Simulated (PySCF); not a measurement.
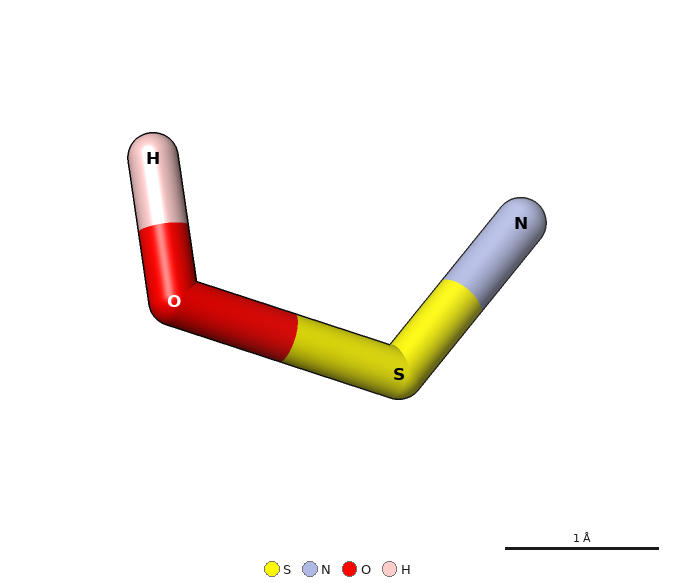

The picture shows a molecular structure as a stick model.

Computed geometry: PBE0/def2-TZVP optimisation.

> Which formula does it have?

HNOS, 4 atoms: 1 hydrogen, 1 nitrogen, 1 oxygen and 1 sulfur.

> How many bonds of each kind are drawn?

1 N–S, 1 O–S, 1 O–H. Sticks follow a distance rule.

> How many atoms are distinct by symmetry?

4: 1 S, 1 N, 1 O, 1 H.

> Give the symmetry (Schoenflies symbol).

Cs.

More results for the same structure follow; atom numbers are the same in all pictures, views and colours differ.

**Geometry**

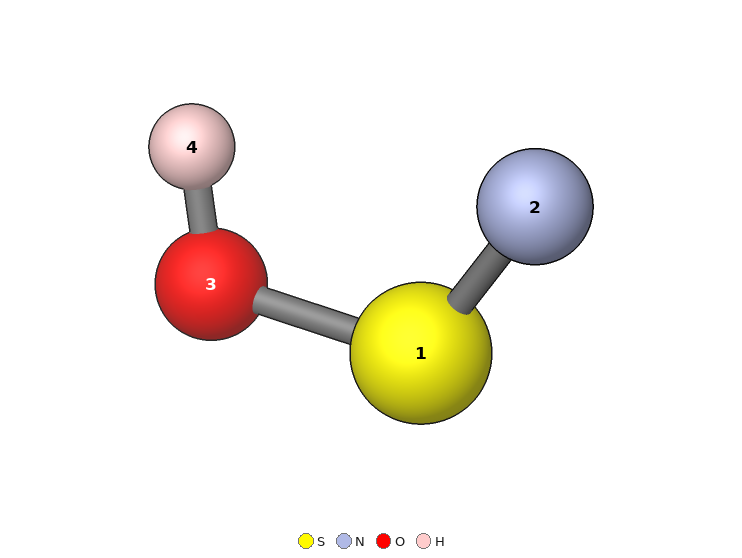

The atoms are numbered.

Give the bond lengths.

```csv
bond,length (Å)
S1–N2,1.447
S1–O3,1.646
O3–H4,0.971
```

**Electronic properties**

Properties computed with RKS-based PBE0, S def2-TZVP, N def2-TZVP, O def2-TZVP, H def2-TZVP; non-relativistic; density fitting (PySCF 2.14.0).

> Estimate the harmonic zero-point energy.

46.5 kJ/mol.

> Give the LUMO energy (Kohn–Sham orbital) at this level.

−2.60 eV.

> Give the mean static polarisability at this level.

27.7 bohr³.

> Estimate the ideal-gas entropy at 298 K (rigid rotor, harmonic).

261.9 J/(mol K).

**Charges**

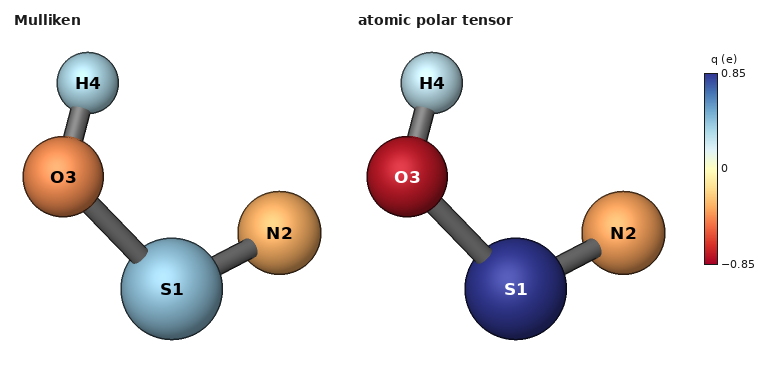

Atomic charges of one calculation by 2 schemes, on one colour scale. Computed with PBE0/def2-TZVP (PySCF 2.14.0).

> Which scheme gives the most polar picture (largest mean size of the charges)?

The atomic polar tensor charges are the largest in size here.

> On which atom do the schemes disagree most?

On S1 (from 0.42 to 0.84 e).

List the charges (e), one line for each set of equivalent atoms.

```tsv
atom	Mulliken	atomic polar tensor
S1	0.42	0.84
N2	−0.33	−0.36
O3	−0.41	−0.76
H4	0.32	0.28
```

**Dipole moment**

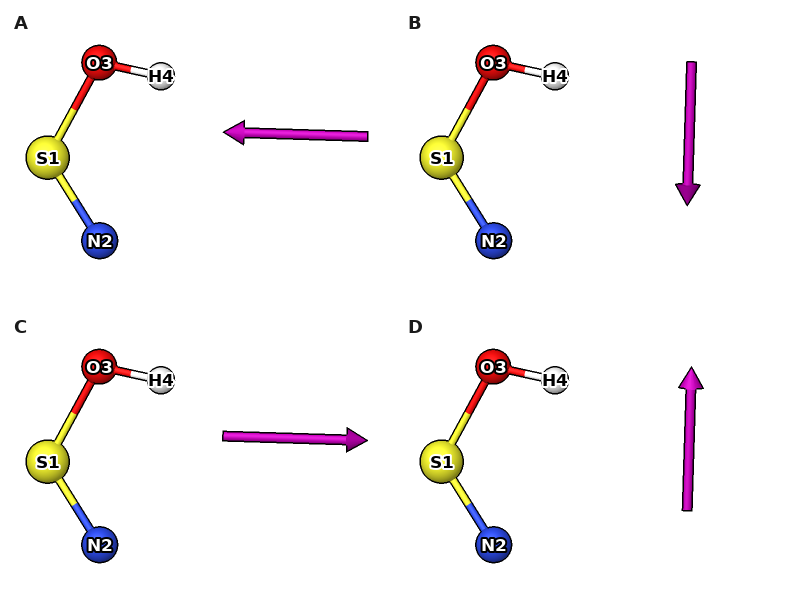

The same molecule four times, each with an arrow. Level of theory: RKS-based PBE0, S def2-TZVP, N def2-TZVP, O def2-TZVP, H def2-TZVP; non-relativistic; density fitting (PySCF 2.14.0).

> Which arrow points along the dipole moment, from the negative to the positive end?

D. The dipole moment is 1.62 D; it points from the side of N2 to the side of O3, H4 (the outermost atoms at the two ends).

**Thermal motion**

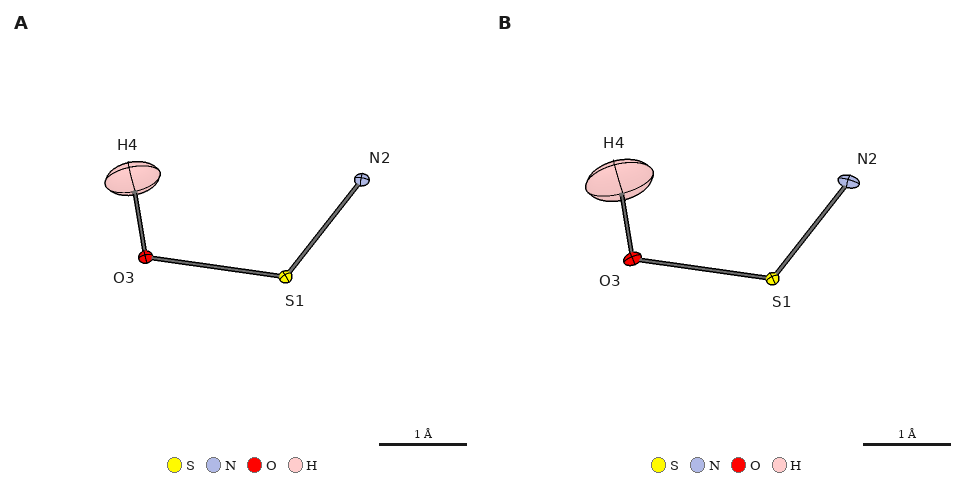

Displacement ellipsoids at the 50 % level, scaled by 1.5, from the internal vibrations of the free molecule (harmonic, no overall translation or rotation; no half-axis is drawn under 0.075 Å). Vibrations computed with RKS-based PBE0, S def2-TZVP, N def2-TZVP, O def2-TZVP, H def2-TZVP; non-relativistic; density fitting (PySCF 2.14.0). One panel is for 0 K (zero-point motion alone), the other for 600 K.

> Which panel is for 600 K?

B.

> How much does the mean-square displacement of H4 grow, and why?

U_eq goes from 0.0177 to 0.0305 Å², a factor of 1.7. Modes below kT (417 cm⁻¹ at 600 K) grow about in proportion to T, and the lowest lies at 396 cm⁻¹; the mean-square amplitude of a mode is its zero-point value times coth(ħω/2kT), which comes close to 1 only above about 3kT.

Mulliken values depend strongly on the basis set and can even reverse the polarity of a bond.

Time and hardware: the PySCF run behind this (4 atoms in its input) took 38 s of wall time on 2 threads of Arm Neoverse V1. The host was shared, so the time is rough.
